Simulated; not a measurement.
```tsv
atom	x (Å)	y (Å)	z (Å)
Ge	-0.7059	-0.3449	-1.5873
F	0.9967	0.0533	-1.2116
H	-0.6209	-1.0225	-2.9783
H	-1.4675	0.9979	-1.6511
H	-1.2008	-1.3058	-0.4873
H	0.0504	0.3722	1.4226
N	-0.4122	1.2961	1.3902
H	1.4953	-0.8164	0.3466
O	1.3053	-1.2691	1.1985
H	-0.0067	1.7935	0.5880
H	-1.4012	1.1334	1.1662
H	1.9676	-0.8878	1.8035
```

Method: RKS PBE-D4/def2-SVP.

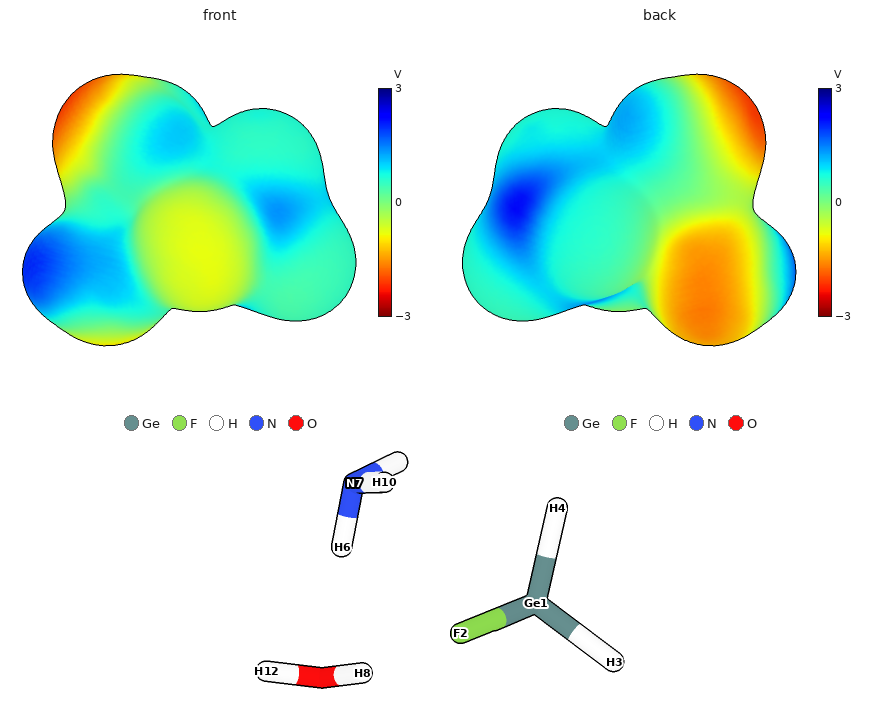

FGeH3···NH3···H2O. The molecular electrostatic potential painted on the density surface at 0.002 e/bohr³, seen from the front and from behind; red is negative and blue positive. The bare structure is drawn below in the same view.

Where is the surface potential most negative and most positive?

The most negative region (about −2.1 V, or −48 kcal/mol for a unit charge) lies over N7, the most positive (about +2.1 V, or +48 kcal/mol for a unit charge) over Ge1. N7 is a likely acceptor of a hydrogen bond.

Cost: the PBE-D4/def2-SVP relaxation behind this (12 atoms in its input) needed 11 s of wall time on 2 threads of Intel Xeon Platinum 8488C (Sapphire Rapids), with a peak memory of 0.17 GiB. The host was shared, and the program was a development build.
